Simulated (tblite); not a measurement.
**Run report: C2H12OSSi3, geometry relaxation (part 1 of 3)**

C2H12OSSi3, computed with GFN2-xTB geometry optimisation, gas phase (tblite 0.8.0).

It belongs to a series of runs on one base structure; here: H on Si replaced by SSiH3.

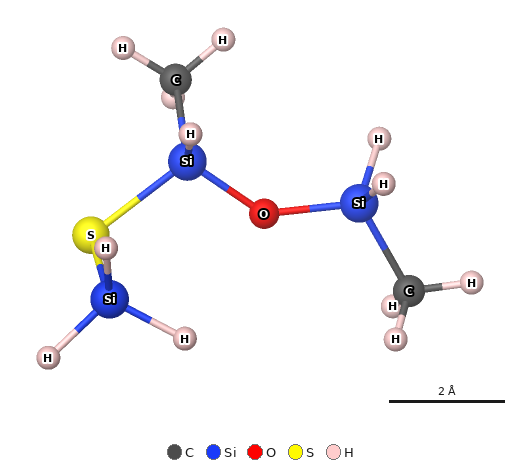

**Figure 1.** The input geometry (ball-and-stick view, seen at a tilt). Bond lengths as drawn: C–H 1.09 to 1.11 Å, C–Si 1.85 Å, H–Si 1.46 to 1.49 Å, O–Si 1.66 to 1.67 Å and S–Si 2.13 to 2.14 Å.

**Input file**
```
{"job": {"kind": "relax", "xc": "GFN2-xTB", "basis": "xTB"}, "charge": 0, "multiplicity": 1}
C     -2.539400    -1.922100     0.800600
Si    -1.956200    -0.416600    -0.106100
O     -0.349000    -0.081100     0.201700
Si     0.773800     1.067600    -0.208200
C      0.358000     2.751200     0.424300
S      2.617600     0.463100     0.686400
Si     2.989700    -1.149900    -0.656900
H     -1.969900    -2.801900     0.517600
H     -2.444300    -1.799900     1.885600
H     -3.606100    -2.118100     0.587800
H     -2.126500    -0.611800    -1.558400
H     -2.764400     0.754600     0.297500
H      0.926200     1.105200    -1.662200
H     -0.572000     3.112100    -0.025800
H      0.235600     2.771800     1.506700
H      1.139800     3.474100     0.172600
H      4.272100    -1.794000    -0.272600
H      3.105100    -0.639900    -2.038600
H      1.900300    -2.155100    -0.559600
```

The first line tells a small driver script what to run in tblite; the rest is the geometry in Å.

Run as:
```bash
OMP_NUM_THREADS=1 python <driver script> task.json out
```

**The program's output**
```
step      E/eV     max force
  0    -627.24005    1.320
  1    -627.32027    0.527
  2    -627.34186    0.340
  3    -627.35616    0.330
  4    -627.36797    0.306
  5    -627.37794    0.262
  6    -627.38421    0.194
  7    -627.38871    0.160
  8    -627.39165    0.114
  9    -627.39355    0.102
 10    -627.39529    0.120
 11    -627.39776    0.162
 12    -627.40140    0.207
 13    -627.40587    0.211
 14    -627.40993    0.135
 15    -627.41265    0.122
 16    -627.41472    0.122
 17    -627.41726    0.169
 18    -627.41977    0.145
 19    -627.42162    0.096
 20    -627.42307    0.111
 21    -627.42465    0.122
 22    -627.42665    0.140
 23    -627.42886    0.115
 24    -627.43077    0.091
 25    -627.43225    0.081
 26    -627.43365    0.097
 27    -627.43522    0.097
 28    -627.43682    0.094
 29    -627.43835    0.087
 30    -627.43968    0.092
 31    -627.44066    0.087
 32    -627.44138    0.065
 33    -627.44213    0.062
 34    -627.44328    0.091
 35    -627.44507    0.129
 36    -627.44711    0.122
 37    -627.44857    0.076
 38    -627.44944    0.072
 39    -627.45015    0.075
 40    -627.45118    0.104
 41    -627.45252    0.104
 42    -627.45383    0.105
 43    -627.45490    0.079
 44    -627.45588    0.106
 45    -627.45698    0.120
 46    -627.45812    0.093
 47    -627.45900    0.069
 48    -627.45967    0.062
 49    -627.46043    0.092
 50    -627.46163    0.130
 51    -627.46337    0.137
 52    -627.46509    0.094
 53    -627.46610    0.068
 54    -627.46665    0.051
 55    -627.46700    0.061
 56    -627.46755    0.064
 57    -627.46824    0.066
 58    -627.46925    0.059
 59    -627.46971    0.067
 60    -627.47045    0.071
 61    -627.47114    0.074
 62    -627.47217    0.094
 63    -627.47326    0.087
 64    -627.47446    0.106
 65    -627.47543    0.082
 66    -627.47619    0.063
 67    -627.47688    0.083
 68    -627.47772    0.086
 69    -627.47888    0.083
 70    -627.48034    0.099
 71    -627.48224    0.113
 72    -627.48508    0.116
 73    -627.48875    0.156
 74    -627.49250    0.264
 75    -627.49387    0.201
 76    -627.49990    0.141
 77    -627.50294    0.108
 78    -627.50663    0.121
 79    -627.50879    0.142
 80    -627.51146    0.107
 81    -627.51360    0.099
 82    -627.51496    0.105
 83    -627.51607    0.087
 84    -627.51713    0.052
 85    -627.51777    0.048
 86    -627.51836    0.061
 87    -627.51889    0.057
 88    -627.51928    0.035
 89    -627.51949    0.028
 90    -627.51962    0.026
 91    -627.51975    0.029
 92    -627.51992    0.034
 93    -627.52011    0.028
 94    -627.52029    0.031
 95    -627.52045    0.032
 96    -627.52064    0.032
 97    -627.52090    0.040
 98    -627.52117    0.038
 99    -627.52136    0.026
100    -627.52149    0.027
101    -627.52162    0.030
102    -627.52184    0.042
103    -627.52220    0.057
104    -627.52264    0.057
105    -627.52300    0.033
106    -627.52324    0.034
107    -627.52346    0.035
108    -627.52382    0.044
109    -627.52436    0.045
110    -627.52493    0.063
111    -627.52537    0.069
112    -627.52581    0.063
113    -627.52630    0.059
114    -627.52695    0.045
115    -627.52750    0.045
116    -627.52790    0.034
117    -627.52819    0.038
118    -627.52849    0.046
119    -627.52874    0.036
120    -627.52895    0.038
121    -627.52909    0.029
122    -627.52925    0.026
123    -627.52942    0.025
124    -627.52959    0.024
125    -627.52971    0.020
126    -627.52978    0.019
127    -627.52986    0.019
128    -627.52996    0.020
129    -627.53011    0.025
130    -627.53030    0.028
131    -627.53049    0.031
132    -627.53066    0.030
133    -627.53083    0.029
134    -627.53102    0.027
135    -627.53120    0.022
136    -627.53131    0.017
137    -627.53137    0.022
138    -627.53141    0.027
139    -627.53147    0.024
140    -627.53159    0.014
141    -627.53165    0.014
142    -627.53171    0.020
143    -627.53179    0.026
144    -627.53194    0.033
145    -627.53226    0.043
146    -627.53285    0.060
147    -627.53366    0.068
148    -627.53435    0.051
149    -627.53475    0.065
150    -627.53503    0.061
151    -627.53538    0.040
152    -627.53600    0.047
153    -627.53644    0.057
154    -627.53692    0.054
155    -627.53729    0.039
156    -627.53773    0.039
157    -627.53817    0.044
158    -627.53843    0.044
159    -627.53861    0.037
160    -627.53875    0.024
161    -627.53887    0.024
162    -627.53899    0.024
163    -627.53917    0.033
164    -627.53932    0.030
165    -627.53940    0.020
166    -627.53945    0.016
167    -627.53949    0.015
168    -627.53954    0.013
169    -627.53959    0.020
170    -627.53964    0.020
171    -627.53969    0.015
172    -627.53973    0.011
173    -627.53977    0.015
174    -627.53982    0.017
175    -627.53988    0.023
176    -627.53995    0.026
177    -627.54004    0.028
178    -627.54013    0.026
179    -627.54023    0.026
180    -627.54032    0.022
181    -627.54040    0.025
182    -627.54049    0.030
183    -627.54060    0.035
184    -627.54076    0.036
185    -627.54097    0.043
186    -627.54119    0.045
187    -627.54141    0.041
188    -627.54162    0.041
189    -627.54181    0.038
190    -627.54201    0.044
191    -627.54219    0.030
192    -627.54237    0.028
193    -627.54250    0.032
194    -627.54262    0.032
195    -627.54272    0.032
196    -627.54286    0.029
197    -627.54301    0.023
198    -627.54319    0.024
199    -627.54326    0.035
200    -627.54336    0.026
201    -627.54345    0.025
202    -627.54355    0.022
203    -627.54366    0.020
204    -627.54375    0.021
205    -627.54382    0.023
206    -627.54390    0.020
207    -627.54397    0.024
208    -627.54402    0.013
209    -627.54405    0.010
210    -627.54407    0.011
211    -627.54410    0.012
212    -627.54413    0.014
213    -627.54416    0.012
214    -627.54418    0.014
215    -627.54422    0.014
216    -627.54426    0.019
217    -627.54431    0.018
218    -627.54435    0.017
219    -627.54440    0.018
220    -627.54445    0.020
221    -627.54455    0.021
222    -627.54467    0.033
223    -627.54482    0.038
224    -627.54504    0.039
225    -627.54531    0.053
226    -627.54564    0.064
227    -627.54603    0.062
228    -627.54645    0.040
229    -627.54665    0.032
230    -627.54690    0.038
231    -627.54710    0.042
232    -627.54723    0.032
233    -627.54734    0.024
234    -627.54740    0.039
235    -627.54746    0.016
236    -627.54752    0.015
237    -627.54758    0.020
238    -627.54760    0.014
239    -627.54762    0.008
```

**Trajectory as extended XYZ (Å, eV, eV/Å), 25 of the 240 frames kept, from step=0 to step=239**
```
19
Properties=species:S:1:pos:R:3:forces:R:3 step=0 energy=-627.24005
C    -2.5394   -1.9221    0.8006   -0.4830  -0.6600   0.6850
Si   -1.9562   -0.4166   -0.1061    0.5820   1.0810  -0.4800
O    -0.3490   -0.0811    0.2017   -0.3250   0.4650  -0.5240
Si    0.7738    1.0676   -0.2082   -0.5540  -1.1970  -0.0430
C     0.3580    2.7512    0.4243   -0.3150   1.0940   0.2560
S     2.6176    0.4631    0.6864    0.1220  -0.1020  -0.0260
Si    2.9897   -1.1499   -0.6569    0.2980  -0.8540  -0.2410
H    -1.9699   -2.8019    0.5176   -0.0610  -0.1010   0.0480
H    -2.4443   -1.7999    1.8856   -0.0320  -0.1070  -0.2470
H    -3.6061   -2.1181    0.5878    0.6200   0.1130   0.0690
H    -2.1265   -0.6118   -1.5584    0.1760   0.0520   0.1220
H    -2.7644    0.7546    0.2975    0.2350  -0.0930  -0.0270
H     0.9262    1.1052   -1.6622   -0.0500  -0.1100   0.0100
H    -0.5720    3.1121   -0.0258    0.1870  -0.0780   0.1530
H     0.2356    2.7718    1.5067   -0.0030   0.0020  -0.1000
H     1.1398    3.4741    0.1726   -0.1710  -0.1890   0.0810
H     4.2721   -1.7940   -0.2726   -0.4600   0.3650  -0.0070
H     3.1051   -0.6399   -2.0386   -0.0750  -0.0530   0.3120
H     1.9003   -2.1551   -0.5596    0.3110   0.3710  -0.0420
19
Properties=species:S:1:pos:R:3:forces:R:3 step=10 energy=-627.39529
C    -2.5136   -1.9307    0.8211    0.0400   0.0730  -0.0490
Si   -1.9737   -0.3826   -0.1328   -0.0290  -0.0200  -0.0070
O    -0.3983   -0.0378    0.1335    0.0000  -0.0160   0.0320
Si    0.7472    1.0568   -0.2089    0.0010   0.0330  -0.0190
C     0.3379    2.7763    0.4435    0.0020  -0.0160   0.0000
S     2.6032    0.4118    0.6539   -0.0330  -0.0760  -0.0430
Si    3.0098   -1.2177   -0.6804   -0.0320   0.0270   0.0110
H    -1.9602   -2.8223    0.5366    0.0230   0.0590   0.0000
H    -2.4283   -1.8172    1.8987    0.0350   0.0260  -0.0360
H    -3.5610   -2.1087    0.5914    0.0190  -0.0470   0.0450
H    -2.0861   -0.5950   -1.5809   -0.0290   0.0220   0.0410
H    -2.7349    0.7943    0.3022    0.0120  -0.0390  -0.0390
H     0.9037    1.0628   -1.6616   -0.0120   0.0070  -0.0300
H    -0.5849    3.1328   -0.0014   -0.0260   0.0260   0.0200
H     0.2226    2.7896    1.5224   -0.0010  -0.0080   0.0190
H     1.1291    3.4714    0.1854   -0.0050   0.0410   0.0270
H     4.2812   -1.7624   -0.2273   -0.0680   0.0340   0.0080
H     3.0962   -0.6513   -2.0286    0.0170  -0.1000   0.0640
H     1.9004   -2.1607   -0.5742    0.0860  -0.0260  -0.0440
19
Properties=species:S:1:pos:R:3:forces:R:3 step=20 energy=-627.42307
C    -2.4642   -1.9080    0.8202   -0.0130   0.0310  -0.0350
Si   -1.9933   -0.3592   -0.1596   -0.0550  -0.0060  -0.0110
O    -0.4243   -0.0121    0.1212   -0.0180   0.0100  -0.0100
Si    0.7126    1.0841   -0.2354    0.0200   0.0070  -0.0130
C     0.3186    2.7936    0.4616    0.0000   0.0020   0.0280
S     2.5296    0.3614    0.6386    0.0450  -0.0430  -0.0440
Si    2.9943   -1.2677   -0.6762    0.0070   0.0190   0.0170
H    -1.8788   -2.7744    0.5201    0.0310   0.0540   0.0920
H    -2.3456   -1.7581    1.8912    0.0600  -0.0670  -0.0620
H    -3.5079   -2.1491    0.6386    0.0040   0.0200   0.0080
H    -2.1115   -0.5621   -1.6058   -0.0270  -0.0080  -0.0010
H    -2.7489    0.8204    0.2647   -0.0560  -0.0030  -0.0060
H     0.8620    1.0699   -1.6871    0.0030   0.0630  -0.0370
H    -0.6120    3.1724    0.0502   -0.0050  -0.0240  -0.0020
H     0.2185    2.7620    1.5424   -0.0160  -0.0180   0.0300
H     1.1015    3.5087    0.2322    0.0180  -0.0280  -0.0280
H     4.2652   -1.7309   -0.1487    0.0050  -0.0350   0.0100
H     3.1249   -0.7579   -2.0392   -0.0020   0.0170   0.0240
H     1.9495   -2.2838   -0.6363    0.0000   0.0060   0.0400
19
Properties=species:S:1:pos:R:3:forces:R:3 step=30 energy=-627.43968
C    -2.4124   -1.8810    0.8219   -0.0050  -0.0030  -0.0010
Si   -2.0420   -0.3275   -0.1918   -0.0320  -0.0500   0.0040
O    -0.4744    0.0383    0.0642   -0.0010  -0.0200  -0.0600
Si    0.6985    1.0998   -0.2714   -0.0250   0.0290   0.0000
C     0.3108    2.7798    0.4891   -0.0030   0.0680   0.0190
S     2.5004    0.3353    0.5980    0.0480  -0.0380   0.0090
Si    3.0052   -1.3220   -0.6660   -0.0340   0.0690   0.0500
H    -1.7849   -2.7161    0.5179   -0.0260   0.0240   0.0190
H    -2.2507   -1.7185    1.8853   -0.0050  -0.0040  -0.0470
H    -3.4495   -2.1762    0.6837    0.0500  -0.0080   0.0240
H    -2.1793   -0.5489   -1.6331   -0.0220  -0.0130  -0.0090
H    -2.8416    0.8263    0.2253    0.0010  -0.0020   0.0100
H     0.8402    1.1682   -1.7235    0.0250  -0.0180  -0.0030
H    -0.6249    3.1620    0.0933   -0.0110   0.0120  -0.0150
H     0.2152    2.7295    1.5695    0.0220  -0.0500   0.0180
H     1.0907    3.4977    0.2631    0.0200   0.0370   0.0010
H     4.2612   -1.7686   -0.0909    0.0260  -0.0160  -0.0110
H     3.1471   -0.8127   -2.0251    0.0140  -0.0180  -0.0280
H     1.9805   -2.3560   -0.6170   -0.0420   0.0020   0.0180
19
Properties=species:S:1:pos:R:3:forces:R:3 step=40 energy=-627.45118
C    -2.3757   -1.8714    0.8238    0.0100  -0.0260   0.0170
Si   -2.0848   -0.3278   -0.2334    0.0170  -0.0380   0.0200
O    -0.5128    0.0743   -0.0660    0.0250   0.0090   0.0190
Si    0.6943    1.1258   -0.3028   -0.0450   0.0410  -0.0450
C     0.3156    2.7873    0.5122   -0.0160   0.0240   0.0170
S     2.4789    0.3338    0.5925    0.0410  -0.0680  -0.0210
Si    2.9990   -1.3423   -0.6446   -0.0590   0.0670   0.0530
H    -1.7236   -2.6871    0.5206   -0.0130  -0.0020  -0.0030
H    -2.1843   -1.6805    1.8774   -0.0020   0.0180  -0.0260
H    -3.4026   -2.2176    0.7339    0.0550   0.0340  -0.0140
H    -2.2720   -0.5685   -1.6650   -0.0320  -0.0260  -0.0140
H    -2.8920    0.8094    0.2130    0.0100   0.0120   0.0070
H     0.8782    1.2127   -1.7488    0.0400   0.0190  -0.0010
H    -0.6264    3.1808    0.1411    0.0020  -0.0130   0.0050
H     0.2339    2.6899    1.5916    0.0050  -0.0170  -0.0060
H     1.0866    3.5239    0.3096    0.0140  -0.0490  -0.0110
H     4.2563   -1.8032   -0.0819    0.0000   0.0130   0.0410
H     3.1675   -0.8770   -2.0158   -0.0220   0.0160  -0.0330
H     1.9539   -2.3533   -0.5649   -0.0280  -0.0140  -0.0030
19
Properties=species:S:1:pos:R:3:forces:R:3 step=50 energy=-627.46163
C    -2.2974   -1.8590    0.8217   -0.0190  -0.0280   0.0400
Si   -2.1092   -0.3349   -0.2839    0.0190  -0.0380   0.0320
O    -0.5474    0.1279   -0.2304    0.0270  -0.0210  -0.0360
Si    0.6840    1.1675   -0.3611   -0.0530   0.0170  -0.0430
C     0.3140    2.7827    0.5434    0.0030   0.0070  -0.0010
S     2.4223    0.3313    0.5779    0.0970  -0.0770   0.0400
Si    2.9521   -1.3670   -0.6187   -0.0460   0.0480   0.0350
H    -1.6340   -2.6689    0.5288    0.0060   0.0270  -0.0270
H    -2.0809   -1.6228    1.8604    0.0060  -0.0040   0.0070
H    -3.3160   -2.2359    0.7766    0.0310   0.0090   0.0020
H    -2.4040   -0.6238   -1.6865    0.0270  -0.0090  -0.0510
H    -2.9161    0.7855    0.1983   -0.0160   0.0430   0.0160
H     0.9635    1.3011   -1.7873   -0.0320   0.0300  -0.0040
H    -0.6310    3.2061    0.2138    0.0360  -0.0150   0.0060
H     0.2574    2.6247    1.6184    0.0000   0.0110  -0.0460
H     1.0966    3.5122    0.3594   -0.0310   0.0060   0.0230
H     4.2001   -1.8030   -0.0128   -0.0290  -0.0040   0.0010
H     3.1403   -0.9478   -2.0046   -0.0250   0.0100   0.0180
H     1.8960   -2.3666   -0.5209   -0.0010  -0.0120  -0.0120
```

The GFN2-xTB geometry optimisation behind this (19 atoms in its input) took 7.2 s of wall time on one thread of Intel Xeon at 2.5 GHz, with a peak memory of 0.18 GiB. The host was shared with other jobs.
